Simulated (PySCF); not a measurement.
## Electronic structure of C₅H₄O₃ in real space

Input file:

```
{"job": {"xc": "PBE0", "basis": "pcSseg-1", "solvent": "chloroform", "kind": "nmr", "pop": true}, "charge": 0, "multiplicity": 1}
O      2.174961    -1.468223    -0.257913
C      1.643997    -0.397635    -0.424588
O      2.262465     0.639027    -1.006618
C      0.275205    -0.089700    -0.020468
C     -0.650985    -0.897195     0.599388
C     -1.805814    -0.109725     0.760491
C     -1.499406     1.112142     0.229639
O     -0.254005     1.133166    -0.240655
H      3.164627     0.385382    -1.256017
H     -0.500332    -1.915863     0.890377
H     -2.733429    -0.404085     1.206250
H     -2.076085     2.012022     0.136955
```

Launched as:

```sh
OMP_NUM_THREADS=1 python ens_run.py task.json out
```

Geometry: GFN2-xTB.

All numbers below come from PySCF, PBE0/pcSseg-1, SCF density, in a chloroform solvent model, non-relativistic.

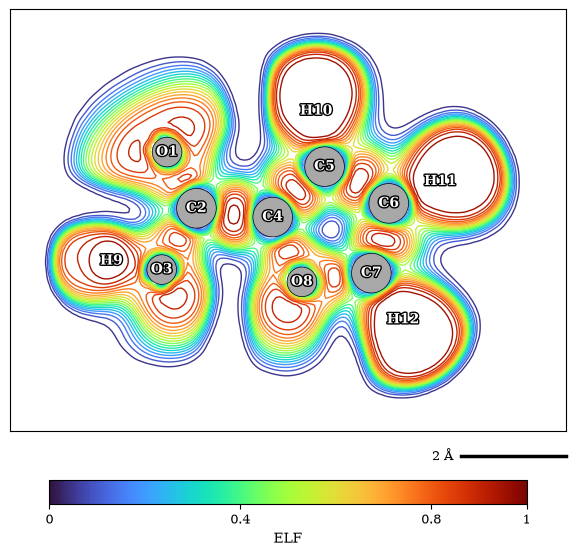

Figure 1. Electron localisation function on the molecular plane. Grey discs cover the atomic cores.

Q: Describe what can be read from this map.

A: Atoms in the plane: O, C and H.
C–O (1.21 Å): the ELF peaks at about 0.85 between the atoms; a multiple bond.
C–C (1.37 Å): the ELF peaks at about 0.95 between the atoms: localised, covalent bonding.
O–H (0.97 Å): the ELF climbs to about 1 towards the hydrogen, as it does in any bond to H; an ordinary covalent bond to hydrogen.
C–O (1.33 Å): the ELF peaks at about 0.90 between the atoms: a shared but strongly polarised pair.
C–C (1.41 Å): the ELF peaks at about 0.95 between the atoms: localised, covalent bonding.
The ELF also peaks beside O8, O3 and O1, away from the bonds: lone-pair regions.

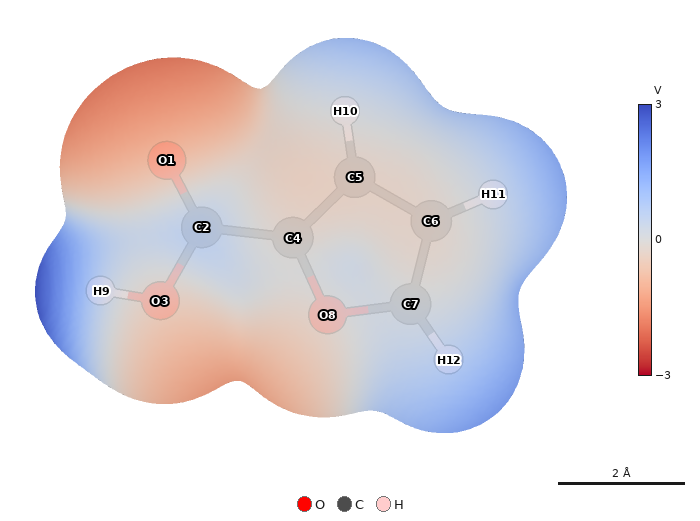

Figure 2. The molecular electrostatic potential painted on the density surface at 0.002 e/bohr³, seen across its widest extent; the colour scale runs from red (negative) to blue (positive).

Q: Where is the surface potential most negative and most positive?

A: The most negative region (about −1.9 V) lies over O1, the most positive (about +2.8 V) over H9. O1 is a likely acceptor of a hydrogen bond.

Q: How polar is the molecule by this calculation?

A: Its dipole moment is 2.63 D.

The PBE0/pcSseg-1 NMR shielding run behind this (12 atoms in its input) took 38 s (wall time) on one thread of Arm Neoverse N1, with a peak memory of 0.8 GiB. The host was shared, so the time is rough.
